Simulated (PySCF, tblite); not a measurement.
# C6H4F2: changes of charge, electronic excitations, EPR parameters

What do calculations give for the changes of charge, electronic excitations, EPR parameters of C6H4F2 (`Fc1ccccc1F`)?

Computed with tblite 0.8.0 and PySCF 2.14.0 and routines of our own; the level stands in each step. Atoms count from 0.

## 1. The system as given

12 atoms, charge 0, multiplicity 1; geometry from: start built from the parent or by distance geometry.

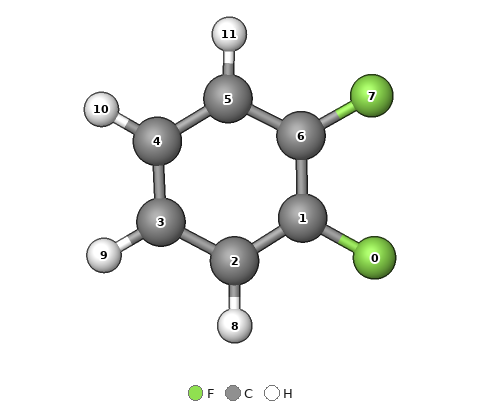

The starting geometry (fluorine green, carbon grey, hydrogen white).

## 2. Optimising the geometry with GFN2-xTB

What the job is given:

```
{"job": {"kind": "relax", "xc": "GFN2-xTB", "basis": "xTB"}, "charge": 0, "multiplicity": 1}
F      1.773800    -2.062400    -0.032800
C      0.871200    -1.014600    -0.036900
C     -0.454600    -1.290100     0.020500
C     -1.389200    -0.247300     0.011300
C     -0.977500     1.050400     0.027100
C      0.386500     1.309300    -0.024600
C      1.323400     0.295800    -0.041700
F      2.671900     0.511900    -0.056200
H     -0.828000    -2.314800     0.029700
H     -2.483200    -0.437600     0.062100
H     -1.674100     1.881000     0.019600
H      0.782200     2.316900    -0.030100
```

Started as:

```bash
> OMP_NUM_THREADS=1 python redox_run.py task.json out
```

One launch serves the whole session: the jobs run in the order shown.

Output:

```text
step      E/eV     max force
  0    -661.95756    1.869
  1    -662.05078    0.897
  2    -662.07341    0.459
  3    -662.09212    0.294
  4    -662.09565    0.190
  5    -662.09785    0.093
  6    -662.09901    0.080
  7    -662.09964    0.055
  8    -662.09977    0.021
  9    -662.09981    0.015
 10    -662.09984    0.017
 11    -662.09988    0.018
 12    -662.09991    0.014
 13    -662.09993    0.008
```

Relaxation path:

| step | energy from step 0 (eV) | largest force (eV/Å) |
| --- | --- | --- |
| 0 | 0.0000 | 1.8685 |
| 1 | -0.0932 | 0.8974 |
| 2 | -0.1159 | 0.4591 |
| 3 | -0.1346 | 0.2944 |
| 4 | -0.1381 | 0.1904 |
| 5 | -0.1403 | 0.0933 |
| 6 | -0.1415 | 0.0800 |
| 7 | -0.1421 | 0.0552 |
| 8 | -0.1422 | 0.0212 |
| 9 | -0.1423 | 0.0151 |
| 10 | -0.1423 | 0.0170 |
| 11 | -0.1423 | 0.0175 |
| 12 | -0.1424 | 0.0142 |
| 13 | -0.1424 | 0.0081 |

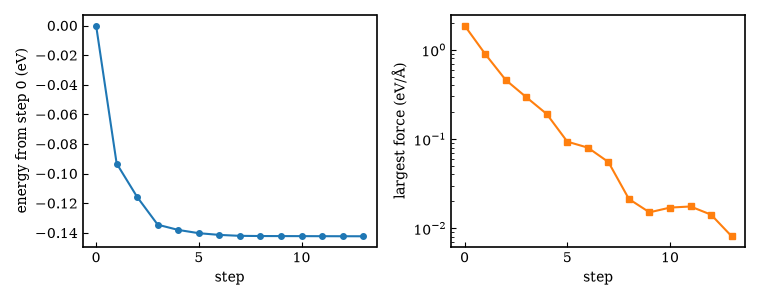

Energy and force, step by step.

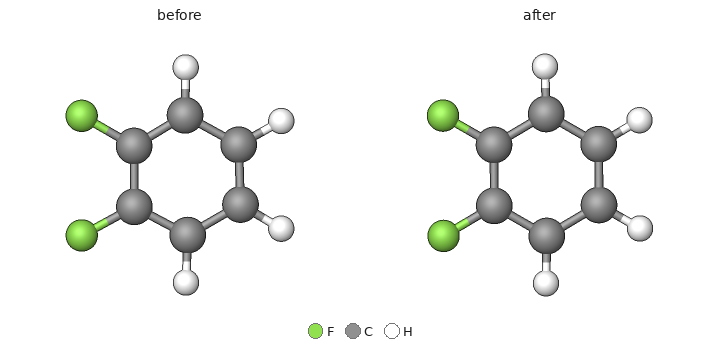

The geometry before (left) and after (right).

Close pairs (by a distance rule), those that changed most:

| bond | before (Å) | after (Å) | change (Å) |
| --- | --- | --- | --- |
| F0–C1 | 1.383 | 1.344 | -0.039 |
| C3–H9 | 1.112 | 1.079 | -0.033 |
| C1–C2 | 1.355 | 1.383 | +0.028 |
| C3–C4 | 1.362 | 1.385 | +0.023 |
| C6–F7 | 1.366 | 1.344 | -0.022 |
| C2–C3 | 1.400 | 1.384 | -0.016 |
| C2–H8 | 1.091 | 1.078 | -0.012 |
| C4–H10 | 1.084 | 1.079 | -0.005 |

The next job starts from the end point, and lists it.

## 3. Vibrational analysis with GFN2-xTB

What the job is given:

```
{"job": {"kind": "ir", "xc": "GFN2-xTB", "basis": "xTB"}, "charge": 0, "multiplicity": 1}
F      1.742482    -2.049333    -0.036649
C      0.864249    -1.032186    -0.020283
C     -0.492076    -1.301931     0.012906
C     -1.394542    -0.252273     0.028144
C     -0.944271     1.057240     0.011190
C      0.412799     1.328908    -0.020020
C      1.316257     0.281566    -0.035714
F      2.634152     0.543764    -0.063614
H     -0.819708    -2.329368     0.026039
H     -2.452448    -0.461466     0.055426
H     -1.650187     1.872965     0.022695
H      0.785689     2.340743    -0.032175
```

Output:

```text
mode    cm-1     km/mol
  1     172.4      0.00
  2     256.4      1.10
  3     273.2      4.26
  4     406.4      0.79
  5     428.9      0.55
  6     515.5     12.37
  7     517.1      0.00
  8     546.3      5.91
  9     653.6      0.00
 10     777.3     50.65
 11     790.9     59.59
 12     816.1     16.51
 13     877.6      0.00
 14     912.0      3.17
 15     926.1      0.00
 16    1074.9      0.25
 17    1098.2     49.99
 18    1172.6      2.74
 19    1185.3     37.90
 20    1232.9      0.63
 21    1268.5    140.13
 22    1317.9      0.68
 23    1436.1      5.36
 24    1486.3    169.74
 25    1589.8     13.89
 26    1594.0      9.83
 27    3097.0      2.69
 28    3104.8     15.71
 29    3114.0     13.57
 30    3116.3      4.38
ZPE 213.883  H(298)-E 232.770  G(298)-E 135.840 kJ/mol  S 325.11 J/(mol K)
```

The strongest bands and the atoms that carry them (share of the mass-weighted mode):

| cm⁻¹ | km/mol | atoms |
| --- | --- | --- |
| 777 | 50.6 | C2 21 %, C5 21 %, F7 19 %, F0 19 % |
| 791 | 59.6 | H9 25 %, H10 25 %, H11 15 %, H8 14 % |
| 816 | 16.5 | C3 25 %, C4 25 %, F0 10 % |
| 1098 | 50.0 | C6 13 %, C1 13 %, C5 12 %, C2 12 % |
| 1185 | 37.9 | C6 16 %, C1 16 %, H8 15 %, H11 15 % |
| 1268 | 140.1 | C1 19 %, C6 19 % |
| 1486 | 169.7 | C1 20 %, C6 20 %, C2 13 %, C5 13 % |
| 3105 | 15.7 | H9 35 %, H10 29 %, H8 17 %, H11 12 % |

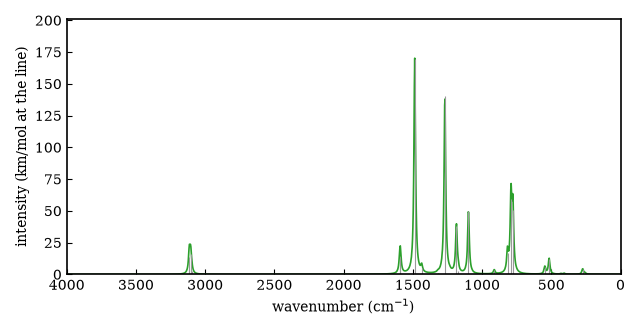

The infrared spectrum from these modes, unscaled. Lines are broadened to a width of 14 cm⁻¹ (Lorentzian).

## 4. Geometry optimisation at PBE0-D3(BJ)/def2-SVP

The job, as its differences from that of step 3:

```diff
@@ -1,2 +1,2 @@
-{"job": {"kind": "ir", "xc": "GFN2-xTB", "basis": "xTB"}, "charge": 0, "multiplicity": 1}
+{"job": {"xc": "PBE0", "basis": "def2-SVP", "d3": "d3bj", "grid": 1, "kind": "geom"}, "charge": 0, "multiplicity": 1}
 F      1.742482    -2.049333    -0.036649
```

Output:

```text
step   0  E = -429.94547749  max force = 0.018087
step   1  E = -429.94685102  max force = 0.004407
step   2  E = -429.94689754  max force = 0.000535
step   3  E = -429.94690015  max force = 0.000907
step   4  E = -429.94690457  max force = 0.000318
optimisation converged
```

It took 32 s on 1 thread of Arm Neoverse V2, shared host.

Step by step:

| step | energy from step 0 (eV) | largest force component (eV/Å) |
| --- | --- | --- |
| 0 | 0.0000 | 0.9301 |
| 1 | -0.0374 | 0.2266 |
| 2 | -0.0386 | 0.0275 |
| 3 | -0.0387 | 0.0466 |
| 4 | -0.0388 | 0.0164 |

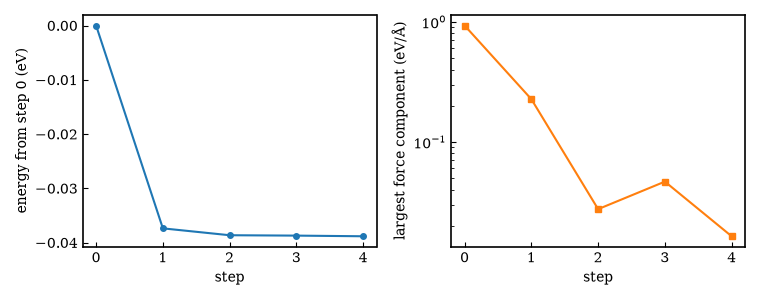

Energy and force, step by step.

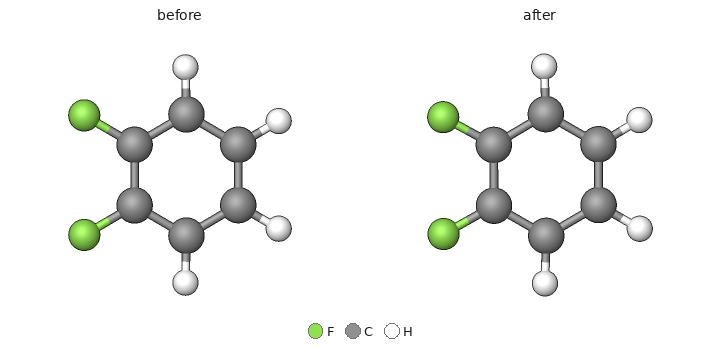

Before and after, at one scale.

Close pairs (by a distance rule), those that changed most:

| bond | before (Å) | after (Å) | change (Å) |
| --- | --- | --- | --- |
| F0–C1 | 1.344 | 1.327 | -0.017 |
| C6–F7 | 1.344 | 1.328 | -0.016 |
| C5–H11 | 1.078 | 1.092 | +0.013 |
| C2–H8 | 1.078 | 1.092 | +0.013 |
| C3–H9 | 1.079 | 1.092 | +0.013 |
| C4–H10 | 1.079 | 1.092 | +0.013 |
| C4–C5 | 1.384 | 1.395 | +0.011 |
| C2–C3 | 1.384 | 1.395 | +0.011 |

The end geometry stands in the next job.

| at the end point | value |
| --- | --- |
| point group (found at 0.08 Å tolerance) | C2v |
| rotational constants (GHz, main isotopes) | 3.278, 2.231, 1.327 |
| dipole moment (D) | 2.28 |

## 5. Harmonic vibrations (C6H4F2): PBE0-D3(BJ)/def2-SVP

What the job is given:

```
{"job": {"xc": "PBE0", "basis": "def2-SVP", "d3": "d3bj", "grid": 2, "kind": "hessian"}, "charge": 0, "multiplicity": 1}
F      1.765308    -2.013710    -0.095182
C      0.873299    -1.031972    -0.046986
C     -0.482054    -1.310600     0.053217
C     -1.399702    -0.260803     0.098945
C     -0.955465     1.059050     0.048318
C      0.408288     1.336011    -0.052364
C      1.318043     0.289774    -0.102680
F      2.619749     0.527217    -0.210381
H     -0.797159    -2.355001     0.091013
H     -2.466404    -0.480435     0.173056
H     -1.671125     1.882518     0.084603
H      0.787723     2.358603    -0.094793
```

Output:

```text
coarse grid: 11168 points
cycle   1  E = -429.8129798922  dE =  1.377e+00  |g| = 6.278e-01  |ddm| = 4.270e+00
cycle   2  E = -429.7296364375  dE =  8.334e-02  |g| = 9.067e-01  |ddm| = 1.474e+00
cycle   3  E = -429.8848386102  dE = -1.552e-01  |g| = 9.635e-02  |ddm| = 9.160e-01
cycle   4  E = -429.8870705277  dE = -2.232e-03  |g| = 4.096e-02  |ddm| = 1.615e-01
cycle   5  E = -429.8874891249  dE = -4.186e-04  |g| = 1.265e-02  |ddm| = 5.595e-02
cycle   6  E = -429.8875259981  dE = -3.687e-05  |g| = 2.955e-03  |ddm| = 1.719e-02
cycle   7  E = -429.8875281407  dE = -2.143e-06  |g| = 7.129e-04  |ddm| = 3.681e-03
final grid: 111944 points
cycle   8  E = -429.9468896245  dE = -2.248e-05  |g| = 7.294e-03  |ddm| = 3.289e-02
cycle   9  E = -429.9468796155  dE =  1.001e-05  |g| = 1.048e-02  |ddm| = 1.850e-02
cycle  10  E = -429.9469017552  dE = -2.214e-05  |g| = 8.899e-04  |ddm| = 1.140e-02
cycle  11  E = -429.9469019268  dE = -1.716e-07  |g| = 1.454e-04  |ddm| = 1.262e-03
cycle  12  E = -429.9469019296  dE = -2.858e-09  |g| = 9.494e-05  |ddm| = 2.758e-04
cycle  13  E = -429.9469019321  dE = -2.488e-09  |g| = 1.847e-05  |ddm| = 1.160e-04
cycle  14  E = -429.9469019322  dE = -8.629e-11  |g| = 2.581e-06  |ddm| = 2.160e-05
converged SCF energy = -429.9469019322

mode    cm-1
  1     191.8
  2     286.9
  3     302.7
  4     448.3
  5     470.7
  6     559.3
  7     573.7
  8     583.2
  9     706.6
 10     772.3
 11     796.0
 12     862.5
 13     868.5
 14     960.4
 15    1000.9
 16    1054.4
 17    1121.2
 18    1161.2
 19    1247.5
 20    1299.2
 21    1331.3
 22    1399.6
 23    1506.5
 24    1583.4
 25    1696.1
 26    1703.1
 27    3220.1
 28    3231.2
 29    3238.9
 30    3244.0
ZPE 223.831  H(298)-E 241.817  G(298)-E 146.527 kJ/mol  S 319.60 J/(mol K)
```

Wall time 5.6 min (1 thread of Arm Neoverse V2, shared host); peak memory 1.9 GiB.

Zero-point energy 223.83 kJ/mol (xTB gave 213.88).

## 6. Single point (C₆H₄F₂): wB97X-D3(BJ)/ma-def2-TZVP

Geometry: PBE0-D3(BJ)/def2-SVP.

The job, as its differences from that of step 5:

```diff
@@ -1,2 +1,2 @@
-{"job": {"xc": "PBE0", "basis": "def2-SVP", "d3": "d3bj", "grid": 2, "kind": "hessian"}, "charge": 0, "multiplicity": 1}
+{"job": {"kind": "sp", "xc": "wB97X", "basis": "ma-def2-TZVP", "d3": "d3bj", "grid": 2}, "charge": 0, "multiplicity": 1}
 F      1.765308    -2.013710    -0.095182
```

Output:

```text
coarse grid: 11168 points
cycle   1  E = -430.9266537573  dE =  1.829e+00  |g| = 6.926e-01  |ddm| = 3.728e+00
cycle   2  E = -430.9291429891  dE = -2.489e-03  |g| = 7.667e-01  |ddm| = 1.040e+00
cycle   3  E = -431.0177850661  dE = -8.864e-02  |g| = 5.762e-02  |ddm| = 4.409e-01
cycle   4  E = -431.0184673881  dE = -6.823e-04  |g| = 2.149e-02  |ddm| = 1.238e-01
cycle   5  E = -431.0185646485  dE = -9.726e-05  |g| = 8.970e-03  |ddm| = 3.757e-02
cycle   6  E = -431.0185830815  dE = -1.843e-05  |g| = 1.178e-03  |ddm| = 9.215e-03
cycle   7  E = -431.0185839544  dE = -8.729e-07  |g| = 8.290e-04  |ddm| = 3.617e-03
final grid: 111944 points
cycle   8  E = -431.0065542682  dE = -6.934e-05  |g| = 6.119e-03  |ddm| = 1.022e-01
cycle   9  E = -431.0065548008  dE = -5.327e-07  |g| = 5.852e-03  |ddm| = 8.526e-03
cycle  10  E = -431.0065590344  dE = -4.234e-06  |g| = 6.046e-04  |ddm| = 2.905e-03
cycle  11  E = -431.0065590974  dE = -6.302e-08  |g| = 1.966e-04  |ddm| = 7.696e-04
cycle  12  E = -431.0065591090  dE = -1.162e-08  |g| = 3.817e-05  |ddm| = 2.584e-04
cycle  13  E = -431.0065591101  dE = -1.063e-09  |g| = 2.256e-05  |ddm| = 8.847e-05
converged SCF energy = -431.0065591101
```

Wall time 25 s (1 thread of Arm Neoverse V2, shared host); peak memory 1.2 GiB.

## 7. Single point (C6H4F2+ (doublet)): wB97X-D3(BJ)/ma-def2-TZVP

Geometry: PBE0-D3(BJ)/def2-SVP, that of another charge or spin state.

The job, as its differences from that of step 6:

```diff
@@ -1,2 +1,2 @@
-{"job": {"kind": "sp", "xc": "wB97X", "basis": "ma-def2-TZVP", "d3": "d3bj", "grid": 2}, "charge": 0, "multiplicity": 1}
+{"job": {"kind": "sp", "xc": "wB97X", "basis": "ma-def2-TZVP", "d3": "d3bj", "grid": 2}, "charge": 1, "multiplicity": 2}
 F      1.765308    -2.013710    -0.095182
```

Output:

```text
final grid: 111944 points
cycle   1  E = -430.6624626509  dE = -4.404e-09  |g| = 2.750e-05  |ddm| = 7.157e-05
converged SCF energy = -430.6624626509
```

It took 1.7 min on 1 thread of Arm Neoverse V2, shared host; peak memory 1.7 GiB.

[end of part 1 of 3]
